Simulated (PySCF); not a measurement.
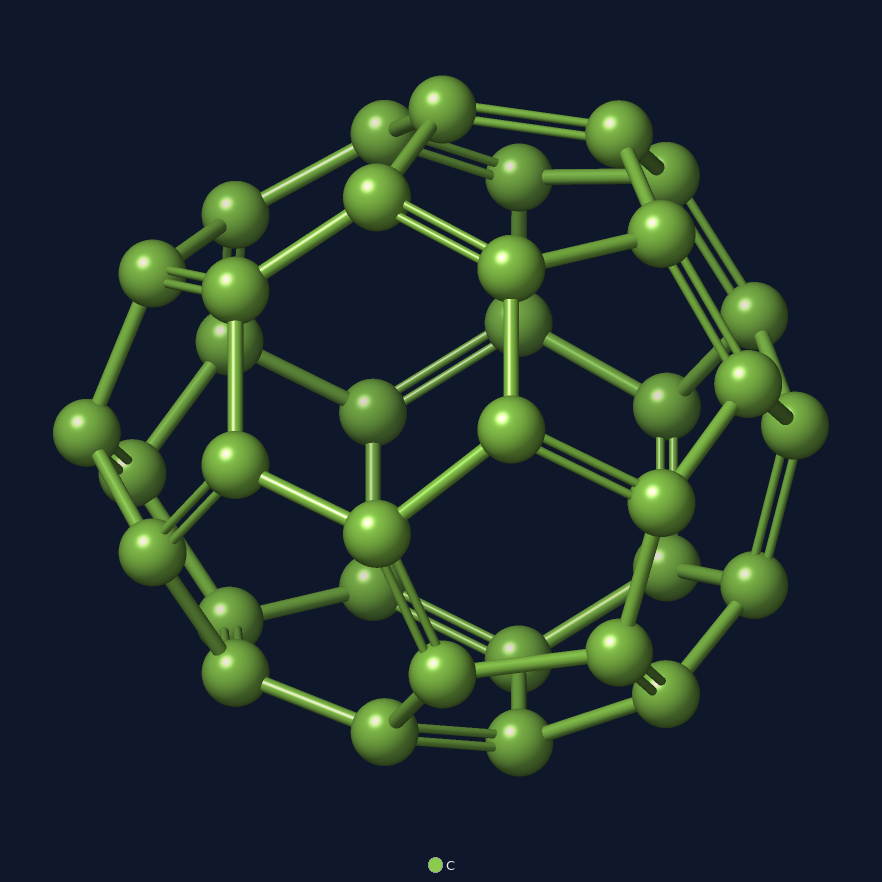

The computed structure is the end point of a GFN2-xTB optimisation. No frequency run is at hand to confirm it as a minimum. Properties computed with PBE0/6-31G* in acetonitrile (IEF-PCM) (PySCF 2.14.0). Excitations: vertical, Tamm–Dancoff approximation.

What does the calculation give?

The species is C36 (`c12c3c4c5c1c1c6c7c8c9c%10c%11c%12c%13c%10c%10c%14c%15c%16c%17c(c5c6c%17c7c9c%16%10)c%15c4c(c3c%12c2c1c8%11)c%14%13`).
- dipole moment: 0.29 D
- HOMO energy (Kohn–Sham orbital): −5.43 eV
- LUMO energy (Kohn–Sham orbital): −3.77 eV
- HOMO–LUMO gap: 1.66 eV
- lowest vertical singlet excitation: 0.80 eV
- its oscillator strength: 0.000

Timing: the PySCF run behind this (36 atoms in its input) took 2.2 min of wall time on 2 threads of Arm Neoverse N1, with a peak memory of 1.8 GiB. The host was shared with other jobs.
